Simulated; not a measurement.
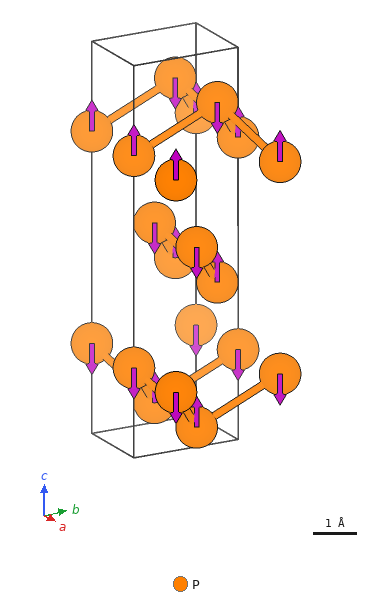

A relaxation of solid P (a generated structure, set up in R-3m). The starting structure is drawn; purple arrows show the displacements (the part carried along by the change of the cell is left out), 50 times their true length.

Style: ball-and-stick. Shown: the conventional cell (3 times the calculation's cell), repeated 2 × 1 × 1 with one cell outlined, slightly off an axis. Lengths and directions refer to the drawn axes.

Method: DFT PBE, scalar-relativistic, plane waves, PAW; settings changed.

Input file:
```yaml
crystal:
  lattice:
    - [1.7579761685, 1.0149680141, 3.0996651702]
    - [-1.7579761685, 1.0149680141, 3.0996651702]
    - [0.0, -2.0299360282, 3.0996651702]
  atoms:
    - { symbol: P, position: [0.2293539894, 0.2293539894, 0.2293539894] }
    - { symbol: P, position: [0.7706460106, 0.7706460106, 0.7706460106] }
basis:
  ecutwfc: 420
kpoints:
  mp_grid: { grid: [18, 18, 18] }
hamiltonian:
  xc: pbe
scf:
  occupations: { method: tetrahedron_uncorrected }
output:
  forces: true
  eigenvalues: true
  stress: true
relax:
  adjacent_minimum: "off"
  f_tol: 0.01
  max_steps: 30
  cell: { stress_tol: 0.1, fix: [volume] }
```

Launched with:
```bash
dft run input.yaml --threads 1 --pin off --max-ram 2560MiB --backend cpu --events-out ev --progress --plain --runs-dir out
```

**What happened in the run?**

The energy falls by 2.0 meV per atom in 2 accepted moves (3 points after the start). Largest force component: 0.2 eV/Å at the start, 0.00072 eV/Å at the end. The pressure goes from −2.45 to −1.16 GPa. The SCF was repeated once at an unchanged geometry on a basis and grid sized afresh for the cell, which shifted the energy by less than 0.05 meV per atom at most. The largest moves relative to the cell, 0.015 Å, are those of P1 and P2. P1 goes along −c. The drawn cell changes at constant volume: a = b 3.516 → 3.496 Å (−0.6 %), c 9.299 → 9.406 Å (+1.1 %). Among the contacts that change: P1–P2 2.341 → 2.322 Å. The space group stays R-3m (No. 166).

The run behind this (2 atoms in its input) needed 38 s (wall time) on one thread of Arm Neoverse V1, with a peak memory of 0.47 GiB. The host was shared, and the program was a development build.
